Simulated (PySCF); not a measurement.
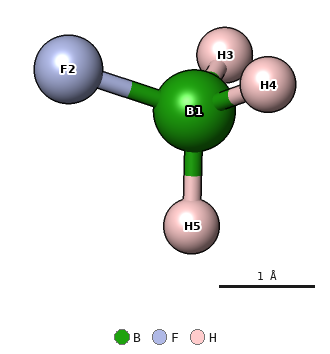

The structure as given in the input (ball-and-stick view, seen at a tilt; atoms are numbered from 1 in the order of the input). Bond lengths as drawn: B–F 1.45 Å and B–H 1.23 Å.

Geometry relaxation, with input and output: BH3F (charge −1)

- system: BH3F, charge −1
- method: PBE0-D3(BJ)/ma-def2-SVP geometry optimisation, gas phase (PySCF 2.14.0)

**The input**
```
{"job": {"xc": "PBE0", "basis": "ma-def2-SVP", "d3": "d3bj", "grid": 1, "kind": "geom"}, "charge": -1, "multiplicity": 1}
B     -0.052417     0.011981    -0.004191
F      1.366661    -0.259324    -0.070119
H     -0.363282     0.163921     1.173125
H     -0.281799     1.032810    -0.645409
H     -0.651918    -0.943683    -0.487776
```

The first line tells a small driver script what to run in PySCF; the rest is the geometry in Å.

Launch command:
```bash
OMP_NUM_THREADS=1 python <driver script> task.json out
```

**Output**
```
step   0  E = -126.32723697  max force = 0.013326
step   1  E = -126.32870080  max force = 0.001560
step   2  E = -126.32872528  max force = 0.000138
step   3  E = -126.32874120  max force = 0.000412
step   4  E = -126.32873449  max force = 0.002123
step   5  E = -126.32875629  max force = 0.001116
step   6  E = -126.32876775  max force = 0.000271
optimisation converged
```

**Trajectory as extended XYZ (Å, eV, eV/Å), 7 frames, from step=0 to step=6**
```
5
Properties=species:S:1:pos:R:3:forces:R:3 step=0 energy=-3437.53921
B    -0.0524    0.0120   -0.0042    0.3389  -0.0728  -0.0157
F     1.3667   -0.2593   -0.0701    0.6852  -0.1255  -0.0444
H    -0.3633    0.1639    1.1731   -0.3105   0.1017   0.5524
H    -0.2818    1.0328   -0.6454   -0.2723   0.5006  -0.2832
H    -0.6519   -0.9437   -0.4878   -0.4414  -0.4041  -0.2090
5
Properties=species:S:1:pos:R:3:forces:R:3 step=1 energy=-3437.57904
B    -0.0323    0.0080   -0.0043   -0.0009   0.0023  -0.0032
F     1.4063   -0.2620   -0.0858   -0.0802   0.0170  -0.0018
H    -0.3709    0.1662    1.1997    0.0276  -0.0108  -0.0563
H    -0.3061    1.0544   -0.6518    0.0165  -0.0528   0.0347
H    -0.6763   -0.9601   -0.4911    0.0370   0.0443   0.0266
5
Properties=species:S:1:pos:R:3:forces:R:3 step=2 energy=-3437.57971
B    -0.0327    0.0080   -0.0040   -0.0041   0.0014  -0.0024
F     1.4031   -0.2578   -0.0972   -0.0050   0.0040  -0.0066
H    -0.3608    0.1631    1.2003    0.0071  -0.0031  -0.0043
H    -0.3130    1.0523   -0.6465   -0.0016  -0.0067   0.0071
H    -0.6761   -0.9592   -0.4861    0.0036   0.0043   0.0062
5
Properties=species:S:1:pos:R:3:forces:R:3 step=3 energy=-3437.58014
B    -0.0329    0.0078   -0.0034    0.0017   0.0004  -0.0035
F     1.4017   -0.2490   -0.1197    0.0184   0.0009  -0.0075
H    -0.3425    0.1573    1.2050   -0.0002  -0.0002   0.0212
H    -0.3286    1.0512   -0.6377   -0.0095   0.0150  -0.0063
H    -0.6773   -0.9609   -0.4778   -0.0104  -0.0161  -0.0039
5
Properties=species:S:1:pos:R:3:forces:R:3 step=4 energy=-3437.57996
B    -0.0335    0.0063   -0.0004    0.0001   0.0048  -0.0094
F     1.3916   -0.1966   -0.2345    0.1092  -0.0181   0.0008
H    -0.2481    0.1274    1.2282   -0.0184   0.0078   0.0812
H    -0.4121    1.0448   -0.5903   -0.0417   0.0715  -0.0407
H    -0.6780   -0.9756   -0.4369   -0.0491  -0.0660  -0.0319
5
Properties=species:S:1:pos:R:3:forces:R:3 step=5 energy=-3437.58055
B    -0.0334    0.0065   -0.0007    0.0087   0.0010  -0.0063
F     1.3940   -0.1975   -0.2312    0.0574  -0.0079   0.0026
H    -0.2503    0.1279    1.2288   -0.0135   0.0053   0.0541
H    -0.4122    1.0459   -0.5920   -0.0233   0.0456  -0.0279
H    -0.6782   -0.9765   -0.4386   -0.0292  -0.0439  -0.0224
5
Properties=species:S:1:pos:R:3:forces:R:3 step=6 energy=-3437.58086
B    -0.0330    0.0068   -0.0004    0.0019  -0.0060  -0.0122
F     1.3957   -0.1991   -0.2348   -0.0009   0.0067   0.0139
H    -0.2480    0.1281    1.2320    0.0000   0.0003   0.0038
H    -0.4144    1.0484   -0.5921    0.0005   0.0022  -0.0029
H    -0.6805   -0.9779   -0.4385   -0.0016  -0.0032  -0.0027
```

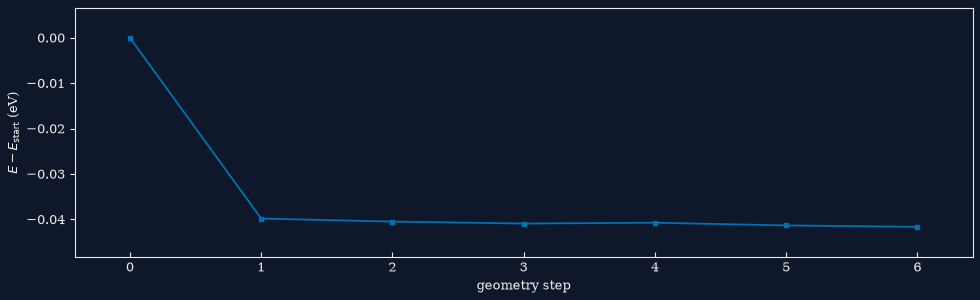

Progress of the relaxation, step by step (steps are counted from 0).

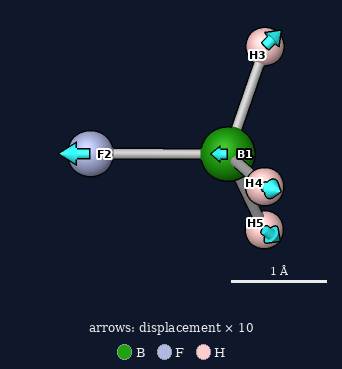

The starting structure with the displacements as teal arrows, magnified 10 times (ball-and-stick view, seen at a tilt). The two geometries are laid on each other by the best rigid fit. Over 6 geometry steps the energy falls by 0.042 eV. The largest force component goes from 0.69 to 0.014 eV/Å. The atom that moves furthest after the best rigid fit is F2 (0.035 Å). By element the largest moves are F 0.035 Å, H 0.026 Å, B 0.019 Å. Distances before and after: B1–H3 1.227 → 1.257 Å, B1–F2 1.446 → 1.462 Å. (Atoms are counted from 1 in the order of the input.)

**Results in brief**

| quantity | value |
| --- | --- |
| outcome | converged |
| total energy | −126.328768 hartree |
| point group | C3v |
| hardware | 1 CPU thread, shared host |
| wall time | 2.5 s |
| peak memory | 0.26 GiB |

Hardware used: one thread of Arm Neoverse V2. The machine was shared with other jobs.
